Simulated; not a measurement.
# Ba on Al(111): change of the work function

How does Ba on the bridge site change the work function of Al(111) as the layer fills?

Main program and level: unnamed code; plane-wave DFT, RPBE, built-in PAW, in the first sound run; inputs show where later runs differ.

### Step 1. Starting point

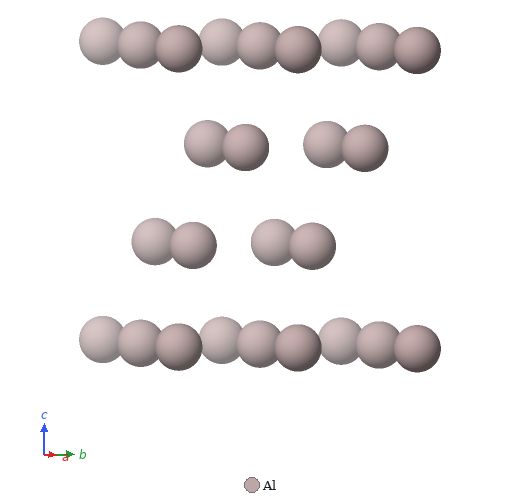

The cell as given, from the side, with the c axis up (aluminium light grey). 2×2×1 cells are drawn. Some periodic images of atoms are drawn too.

The cell holds 4 atoms: 4 Al. Its edges and angles: a = 2.864 Å, b = 2.864 Å, c = 25.015 Å, α = 90.0°, β = 90.0°, γ = 60.0°. Vacuum lies along c.

### Step 2. The clean slab

The bare slab comes first, as the zero from which every change is counted. The two lowest layers are held at bulk places and the upper ones relax. The dipole correction removes the false field that a one-sided slab makes across the periodic vacuum, so each face gets a flat vacuum level of its own.

The input, input.yaml:

```yaml
crystal:
  lattice:
    - [2.8637824638, 0.0, 0.0]
    - [1.4318912319, 2.4801083646, 0.0]
    - [0.0, 0.0, 25.0148057707]
  atoms:
    - { symbol: Al, position: [0.0, 0.0, 0.3597869231] }
    - { symbol: Al, position: [0.3333333333, 0.3333333333, 0.4532623077] }
    - { symbol: Al, position: [0.6666666667, 0.6666666667, 0.5467376923] }
    - { symbol: Al, position: [0.0, 0.0, 0.6402130769] }
kpoints:
  mp_grid: { grid: [12, 12, 1] }
hamiltonian:
  xc: rpbe
scf:
  occupations: { method: fermi_dirac, width: 0.1 }
  convergence: { dr2_threshold: 1.0e-08 }
efield:
  axis: 3
  dipole_correction: true
  ramp_position: 0.97
  ramp_width: 0.06
relax:
  f_tol: 0.02
  max_steps: 60
  constraints: [{ sites: [0, 1] }]
output:
  write_potential: true
  write_density: true
  volumetric_format: npy
```

Command:

```sh
$ dft run input.yaml --threads 4 --pin off --max-ram 6144MiB --backend cpu --events-out ev --progress --plain --runs-dir out
```

Numbers of over 12 decimals in the logs are rounded to 6 here.

Log:

```text
Engine: dft, aarch64-unknown-linux-gnu
Pseudopotentials: kind: paw
Pseudopotential: Al, paw, valence charge 3, recommended cutoff 420 eV (normal), Al.paw
Functional definition: RPBE
  parameter kappa = 0.804
  parameter beta = 0.066725
  exchange = rpbe_x(kappa = kappa, mu = beta*pi^2/3)
  correlation = pbe_c(beta = beta)
Crystal: 4 atoms, lattice volume = 177.667 Å³
Basis set: ecut = 420 eV, 3467 PW (Γ), exchange–correlation on 40×40×360 points (8 copies of the dense FFT grid, shifted against one another)
Bands: 10, of which v1, the nominal top of the filled ones, is band 6 counted from 1 (5 counted from 0)
Symmetry: 6 space group operations
k-points: 19 of 144 (time reversal used)
Non-local potential: Al, projectors of the file, l = 0: 2, l = 1: 2, l = 2: 1
PAW form: soft (Blöchl's): semilocal exchange-correlation on the pseudo side does not see the compensation charge
PAW frozen core: Al, regenerated for the run's functional, and the local potential with it (the file was generated under x = pbe(κ = 0.804, μ = 0.219515), c = pbe(β = 0.066725))
PAW one-centre angular grid: Al, 110 points (default); XC on 64 Gauss nodes
Initial density: superposition of atomic densities (neutral atoms: chi_scale 0, normalization atom), corrected by the library's trained network
Initial wavefunctions: pseudopotential atomic-orbital guess
Functional: x = rpbe, c = pbe(β = 0.066725)
SCF iter   1: F=—  HF=-2161.117334 eV  |F-HF|=—  |Δ(HF+E_count)|=         —  Δρ=1.72e-3  dr2=3.61e-2  ethr=1.77e-3  p=-0.000 e·Å  D=-1.79e-14 V/Å  ΔV_dip=0.00 eV  dr2_dipole=1.07e-6  V_vac-E_F(+/−)=3.86/3.86 eV  ⟨swp⟩=8.3  Hψ=1728  notcnv=0
efield: sawtooth ramp at fractional position 0.9700 (set: `efield.ramp_position`, or a place that a band, a saddle search or an elastic batch's reference lends), width 0.0600; the density the first Hamiltonian is built on has a dipole p = -0.000 e·Å; the dipole correction subtracts the counter field D = -1.79e-14 V/Å, which shifts the + side's vacuum level by +0.00 eV against the − side's; the planar-averaged density in the ramp window peaks in size at 6.8e-6 e/Å³
preconditioner: auto → LDOS  [metal: Δε(μ)=0.106 eV  Ē_g=6.474 eV  σ=0.100 eV  W_gap=0.25  n_scr=12 (ndim 8)  ℏωp=9.7 eV  f_vac=0.517  D(μ)=1.92/eV (n_scr^D=10)  β→1.0]
SCF iter   2: F=—  HF=-2161.113509 eV  |F-HF|=—  |Δ(HF+E_count)|=   3.82e-3  Δρ=4.40e-4  dr2=4.88e-4  ethr=3.01e-4  p=-0.000 e·Å  D=-2.33e-5 V/Å  ΔV_dip=0.00 eV  dr2_dipole=8.63e-7  V_vac-E_F(+/−)=3.96/3.96 eV  ⟨swp⟩=1.6  Hψ=378  notcnv=0
SCF iter   3: F=—  HF=-2161.113646 eV  |F-HF|=—  |Δ(HF+E_count)|=   1.37e-4  Δρ=1.47e-4  dr2=1.71e-4  ethr=4.07e-6  p=-0.000 e·Å  D=-9.78e-6 V/Å  ΔV_dip=0.00 eV  dr2_dipole=9.39e-10  V_vac-E_F(+/−)=3.97/3.97 eV  ⟨swp⟩=2.6  Hψ=387  notcnv=0
SCF iter   4: F=—  HF=-2161.113642 eV  |F-HF|=—  |Δ(HF+E_count)|=   4.80e-6  Δρ=3.03e-5  dr2=5.44e-6  ethr=1.42e-6  p=-0.000 e·Å  D=-4.61e-6 V/Å  ΔV_dip=0.00 eV  dr2_dipole=1.66e-9  V_vac-E_F(+/−)=3.97/3.97 eV  ⟨swp⟩=2.6  Hψ=308  notcnv=0
SCF iter   5: F=—  HF=-2161.113566 eV  |F-HF|=—  |Δ(HF+E_count)|=   7.58e-5  Δρ=6.95e-6  dr2=1.80e-7  ethr=4.53e-8  p=-0.000 e·Å  D=-1.91e-6 V/Å  ΔV_dip=0.00 eV  dr2_dipole=3.46e-11  V_vac-E_F(+/−)=3.97/3.97 eV  ⟨swp⟩=2.3  Hψ=319  notcnv=0
SCF iter   6: F=—  HF=-2161.113566 eV  |F-HF|=—  |Δ(HF+E_count)|=   2.90e-7  Δρ=1.71e-6  dr2=2.04e-8  ethr=8.33e-11  p=-0.000 e·Å  D=-8.23e-7 V/Å  ΔV_dip=0.00 eV  dr2_dipole=5.17e-13  V_vac-E_F(+/−)=3.97/3.97 eV  ⟨swp⟩=10.1  Hψ=1371  notcnv=0
SCF iter   7: F=-2161.113566 eV  HF=-2161.113566 eV  |F-HF|=1.51e-9  |Δ(HF+E_count)|=   3.52e-8  Δρ=3.71e-7  dr2=1.07e-9  ethr=8.33e-11  p=-0.000 e·Å  D=-1.42e-7 V/Å  ΔV_dip=0.00 eV  dr2_dipole=1.71e-13  V_vac-E_F(+/−)=3.97/3.97 eV  ⟨swp⟩=8.9  Hψ=1195  notcnv=0
SCF 1 converged in 7 iterations: F = -2161.113566 eV  dr2 = 1.07e-9
  greatest PAW one-centre occupation: 0.456 electrons in one spin orbital (limit 2), on the Al atom at site 0 (counted from 0), in its partial waves of l = 0
relax step   1: F+E_penalty+E_count = -2161.11356617 eV  Δ(F+E_penalty+E_count) = +0.000e0 eV  max|allowed force component| = 1.288e-1 eV/Å  Δτ_max = 0.0000 Å  (7 SCF iters, accepted)
Initial density: handed on by an earlier stage of this run
Initial wavefunctions: those handed on with the density
iter 1 solved again at ethr=9.11e-5 eV; its pass at ethr=3.10e-3 eV (dr2=1.09e-2 eV) is discarded
SCF iter   1: F=—  HF=-2161.115882 eV  |F-HF|=—  |Δ(HF+E_count)|=         —  Δρ=6.89e-4  dr2=1.08e-2  ethr=9.11e-5  p=-0.000 e·Å  D=-1.42e-7 V/Å  ΔV_dip=0.00 eV  dr2_dipole=1.94e-3  V_vac-E_F(+/−)=3.97/3.97 eV  ⟨swp⟩=1.2  Hψ=903  notcnv=0
efield: sawtooth ramp at fractional position 0.9700 (set: `efield.ramp_position`, or a place that a band, a saddle search or an elastic batch's reference lends), width 0.0600; the density the first Hamiltonian is built on has a dipole p = -0.000 e·Å; the dipole correction subtracts the counter field D = -1.42e-7 V/Å, which shifts the + side's vacuum level by +0.00 eV against the − side's; the planar-averaged density in the ramp window peaks in size at 1.5e-7 e/Å³
preconditioner: auto → LDOS  [metal: Δε(μ)=0.107 eV  Ē_g=6.449 eV  σ=0.100 eV  W_gap=0.25  n_scr=12 (ndim 8)  ℏωp=9.7 eV  f_vac=0.517  D(μ)=1.94/eV (n_scr^D=10)  β→1.0]
SCF iter   2: F=—  HF=-2161.114862 eV  |F-HF|=—  |Δ(HF+E_count)|=   1.02e-3  Δρ=4.01e-4  dr2=8.16e-4  ethr=9.01e-5  p=-0.000 e·Å  D=-5.36e-5 V/Å  ΔV_dip=0.00 eV  dr2_dipole=1.86e-5  V_vac-E_F(+/−)=3.97/3.97 eV  ⟨swp⟩=2.6  Hψ=288  notcnv=0
SCF iter   3: F=—  HF=-2161.114797 eV  |F-HF|=—  |Δ(HF+E_count)|=   6.56e-5  Δρ=8.35e-5  dr2=1.22e-4  ethr=6.80e-6  p=0.000 e·Å  D=2.93e-4 V/Å  ΔV_dip=-0.01 eV  dr2_dipole=1.75e-5  V_vac-E_F(+/−)=3.96/3.97 eV  ⟨swp⟩=2.3  Hψ=341  notcnv=0
SCF iter   4: F=—  HF=-2161.114783 eV  |F-HF|=—  |Δ(HF+E_count)|=   1.40e-5  Δρ=1.96e-5  dr2=8.51e-6  ethr=1.02e-6  p=0.000 e·Å  D=3.31e-4 V/Å  ΔV_dip=-0.01 eV  dr2_dipole=1.26e-6  V_vac-E_F(+/−)=3.96/3.97 eV  ⟨swp⟩=1.8  Hψ=278  notcnv=0
SCF iter   5: F=—  HF=-2161.114738 eV  |F-HF|=—  |Δ(HF+E_count)|=   4.49e-5  Δρ=3.83e-6  dr2=7.25e-8  ethr=7.09e-8  p=0.000 e·Å  D=3.36e-4 V/Å  ΔV_dip=-0.01 eV  dr2_dipole=3.87e-9  V_vac-E_F(+/−)=3.96/3.97 eV  ⟨swp⟩=2.0  Hψ=269  notcnv=0
SCF iter   6: F=-2161.114738 eV  HF=-2161.114738 eV  |F-HF|=8.70e-9  |Δ(HF+E_count)|=   8.78e-8  Δρ=7.68e-7  dr2=2.35e-9  ethr=8.33e-11  p=0.000 e·Å  D=3.41e-4 V/Å  ΔV_dip=-0.01 eV  dr2_dipole=1.16e-10  V_vac-E_F(+/−)=3.96/3.97 eV  ⟨swp⟩=10.2  Hψ=1378  notcnv=0
SCF 2 converged in 6 iterations: F = -2161.114738 eV  dr2 = 2.35e-9
  greatest PAW one-centre occupation: 0.456 electrons in one spin orbital (limit 2), on the Al atom at site 3 (counted from 0), in its partial waves of l = 0
relax step   2: F+E_penalty+E_count = -2161.11473810 eV  Δ(F+E_penalty+E_count) = -1.172e-3 eV  max|allowed force component| = 5.958e-2 eV/Å  Δτ_max = 0.0311 Å  (6 SCF iters, accepted)
SCF iter   1: F=—  HF=-2161.115231 eV  |F-HF|=—  |Δ(HF+E_count)|=         —  Δρ=2.18e-4  dr2=1.05e-3  ethr=8.73e-5  p=0.000 e·Å  D=3.41e-4 V/Å  ΔV_dip=-0.01 eV  dr2_dipole=1.79e-4  V_vac-E_F(+/−)=3.96/3.97 eV  ⟨swp⟩=3.0  Hψ=664  notcnv=0
efield: sawtooth ramp at fractional position 0.9700 (set: `efield.ramp_position`, or a place that a band, a saddle search or an elastic batch's reference lends), width 0.0600; the density the first Hamiltonian is built on has a dipole p = 0.000 e·Å; the dipole correction subtracts the counter field D = 3.41e-4 V/Å, which shifts the + side's vacuum level by -0.01 eV against the − side's; the planar-averaged density in the ramp window peaks in size at 1.4e-7 e/Å³
preconditioner: auto → LDOS  [metal: Δε(μ)=0.112 eV  Ē_g=6.450 eV  σ=0.100 eV  W_gap=0.26  n_scr=12 (ndim 8)  ℏωp=9.7 eV  f_vac=0.517  D(μ)=1.89/eV (n_scr^D=10)  β→1.0]
SCF iter   2: F=—  HF=-2161.115122 eV  |F-HF|=—  |Δ(HF+E_count)|=   1.09e-4  Δρ=1.31e-4  dr2=8.71e-5  ethr=8.73e-6  p=0.000 e·Å  D=3.59e-4 V/Å  ΔV_dip=-0.01 eV  dr2_dipole=4.89e-7  V_vac-E_F(+/−)=3.96/3.97 eV  ⟨swp⟩=1.8  Hψ=377  notcnv=0
SCF iter   3: F=—  HF=-2161.115064 eV  |F-HF|=—  |Δ(HF+E_count)|=   5.86e-5  Δρ=2.13e-5  dr2=8.88e-6  ethr=7.26e-7  p=0.000 e·Å  D=2.60e-4 V/Å  ΔV_dip=-0.01 eV  dr2_dipole=1.84e-6  V_vac-E_F(+/−)=3.97/3.97 eV  ⟨swp⟩=2.5  Hψ=342  notcnv=0
SCF iter   4: F=—  HF=-2161.115063 eV  |F-HF|=—  |Δ(HF+E_count)|=   2.15e-7  Δρ=4.67e-6  dr2=4.63e-7  ethr=7.40e-8  p=0.000 e·Å  D=2.36e-4 V/Å  ΔV_dip=-0.01 eV  dr2_dipole=8.96e-8  V_vac-E_F(+/−)=3.97/3.97 eV  ⟨swp⟩=1.7  Hψ=261  notcnv=0
SCF iter   5: F=-2161.115064 eV  HF=-2161.115064 eV  |F-HF|=1.27e-8  |Δ(HF+E_count)|=   3.74e-8  Δρ=1.01e-6  dr2=2.08e-9  ethr=8.33e-11  p=0.000 e·Å  D=2.31e-4 V/Å  ΔV_dip=-0.01 eV  dr2_dipole=9.51e-11  V_vac-E_F(+/−)=3.97/3.97 eV  ⟨swp⟩=8.5  Hψ=1424  notcnv=0
SCF 3 converged in 5 iterations: F = -2161.115064 eV  dr2 = 2.08e-9
relax step   3: F+E_penalty+E_count = -2161.11506352 eV  Δ(F+E_penalty+E_count) = -3.254e-4 eV  max|allowed force component| = 8.344e-4 eV/Å  Δτ_max = 0.0093 Å  (5 SCF iters, accepted)
NSCF: frozen V_eff on 19 k-points
the band table was solved once a step of the walk had ended and its energy, with any forces and stress, was formed, with the checks that follow a solve (2053 applications of the Hamiltonian). They found nothing against the state; the energy, forces and stress were not computed again (output.eigenvalues in the input reference)
WARN: The input density's exchange-correlation potential varies sharply where the density is thin. Do not read a vacuum level from v_tot or v_xc, or from such a field of the output density. On a cell that repeats whose density bears no net charge and no dipole along the vacuum's axis use v_es (v_loc + v_h of the components); under efield.dipole_correction with no amplitude use v_es + v_field, which holds any external [...]
SCF converged after 5 iterations
Free energy (F): -2161.115064 eV
Harris-Foulkes:  -2161.115064 eV  (|F-HF|=1.27e-8)
Internal energy: -2161.052705 eV  (E = F + TS)
E sigma→0 (E₀):  -2161.083884 eV
Entropy (-TS):   -0.062358 eV (-15.590 meV/atom)
Fermi energy:    0.550018 eV
Dipole field:    D = 0.000217 V/Å  (p = 0.000213 e·Å, saw-weighted, corrected)
Work function:   Φ+ = 3.9658 eV   Φ− = 3.9713 eV
Levels:          The Fermi level and band energies are counted from a zero that moves with the ramp; work functions are not
--- Per-component energies (eV) ---
  E_band       = -43.297804
  E_kinetic    = 87.157839
  E_local      = -2982.874291  (includes V_loc(G=0)·N_el)
  E_nonlocal   = 40.169008
  E_hartree    = 1469.040824
  E_xc         = -157.134852
  E_vxc        = -112.293217  (∫ρ·V_xc dr)
  E_paw        = -1880.162865  (= ΣΔE_a)
  E_vpaw       = -13.539286  (= ΣTr[D̂ρ^β])
  E_aug_tail   = -0.000006  (compensation charges beyond the density's cutoff)
  E_efield     = 0.000000  (sawtooth field / dipole correction)
  E_vefield    = 0.000012  (∫n·V_field dr)
  E_ewald      = 1262.820683
  E_core_change = -0.069045  (= ΣΔE_core)
  E_smearing   = -0.062358  (= −TS)
  E_closure    = -0.000000  (closes the sum)
  Σ components = -2161.115064   (vs F -2161.115064, Δ=0.00e0)
--- Forces (eV/Å), atoms counted from 1 ---
  atom   1  Al     0.00000000     0.00000000    -0.06534916
  atom   2  Al     0.00000000     0.00000000     0.06493921
  atom   3  Al     0.00000000    -0.00000000    -0.00041305
  atom   4  Al     0.00000000    -0.00000000     0.00083437
  max |Σ_I F_I| component: 1.14e-5 eV/Å
--- Band table (eV; the first three rows and the last of 19) ---
  k-point 0: bands = ["-10.1920", "-9.1335", "-7.5318", "-5.3025", "-2.8505", "0.0533", "2.6128", "3.9582", "4.4131", "5.4041"]
  k-point 1: bands = ["-10.0253", "-8.9677", "-7.3672", "-5.1382", "-2.6937", "0.2091", "2.7683", "4.1222", "4.5786", "5.5663"]
  k-point 2: bands = ["-9.5264", "-8.4714", "-6.8746", "-4.6474", "-2.2241", "0.6703", "3.2148", "4.5963", "5.0570", "5.7627"]
  k-point 18: bands = ["-2.4813", "-2.3917", "-2.3883", "-1.5176", "-1.4970", "-1.3615", "-0.0801", "-0.0779", "0.9655", "2.4590"]
--- Relaxed structure (3 steps of the walk, 3 accepted, 0 SCFs on fresh bases) ---
  F+E_penalty+E_count = -2161.11506352 eV   max|allowed force component| = 8.344e-4 eV/Å
  atoms:
    - { symbol: Al, position: [0.0, 0.0, 0.3597869231] }
    - { symbol: Al, position: [0.333333, 0.333333, 0.453262] }
    - { symbol: Al, position: [0.666667, 0.666667, 0.545867] }
    - { symbol: Al, position: [0, 0, 0.640320] }
```

Run time: 2.9 s. Hardware: 4 threads of Arm Neoverse V1, shared host; peak memory 0.38 GiB.

Relaxation path:

| step | energy less that of the first step (eV) | largest force component (eV/Å) |
| --- | --- | --- |
| 1 | 0.0000 | 0.1288 |
| 2 | -0.0012 | 0.0596 |
| 3 | -0.0015 | 0.0008 |

The run keeps the 6 symmetry operations that it works with, so distortions that break them were not tested.

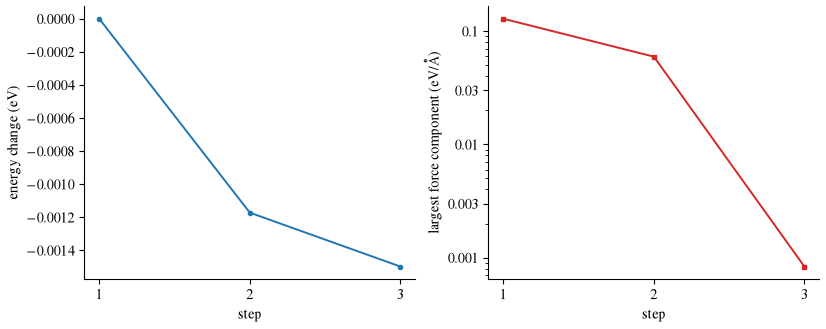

Energy and largest force along the relaxation.

The atoms that moved most (Å):

| atom | dx | dy | dz | length |
| --- | --- | --- | --- | --- |
| Al3 | 0.000 | 0.000 | -0.022 | 0.022 |

This step gave:

| Quantity | Value |
| --- | --- |
| energy at zero smearing | -2161.0839 eV |
| work function, upper face | 3.966 eV |
| dipole along the normal | 2.13e-4 e·Å |

Running mean over 2.338 Å of the planar mean; the ramp of the sawtooth is left out. The electron's electrostatic potential energy less the Fermi level by z:

| z (Å) | electron's electrostatic potential energy less the Fermi level (eV) |
| --- | --- |
| 4 | 3.97 |
| 5 | 3.96 |
| 6 | 3.87 |
| 7 | 2.86 |
| 8 | -1.41 |
| 9 | -4.44 |
| 10 | -4.62 |
| 11 | -4.65 |
| 12 | -4.71 |
| 13 | -4.71 |
| 14 | -4.60 |
| 15 | -4.52 |
| 16 | -4.44 |
| 17 | -1.49 |
| 18 | 2.80 |
| 19 | 3.86 |
| 20 | 3.96 |
| 21 | 3.96 |

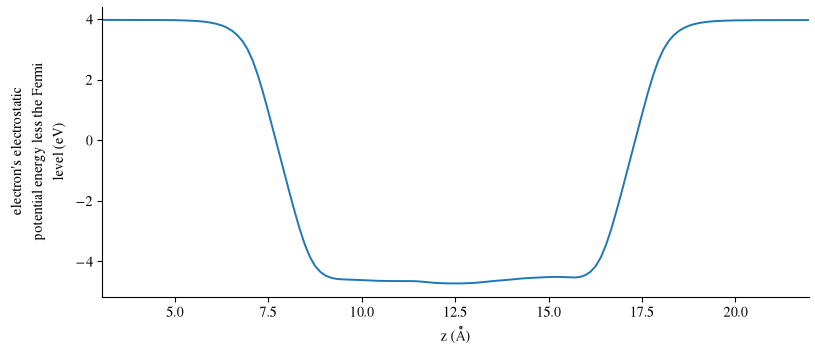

Electron's electrostatic potential energy less the Fermi level, plotted against z.

The relaxation took 3 steps and lowered the energy by 0.0015 eV; the largest force on the free atoms ends at 8.3e-4 eV/Å.

The work function of the upper face is 3.97 eV.

(Continued in part 2 of 6.)

[Logs are printed without paths, hosts, clocks, repeated set-up lines and the standing remarks that a program may print on its own settings, such as how far it seeks lower states.]

[Hosts, paths, dates, database ids (printed as entryN), source tags and the programs' standing remarks are cut or masked in the printed files.]

[Maps of the electrostatic potential energy from the program leave out the sawtooth potential of an applied field or a dipole correction, so their vacuum need not be flat; planar profiles and work functions include it.]
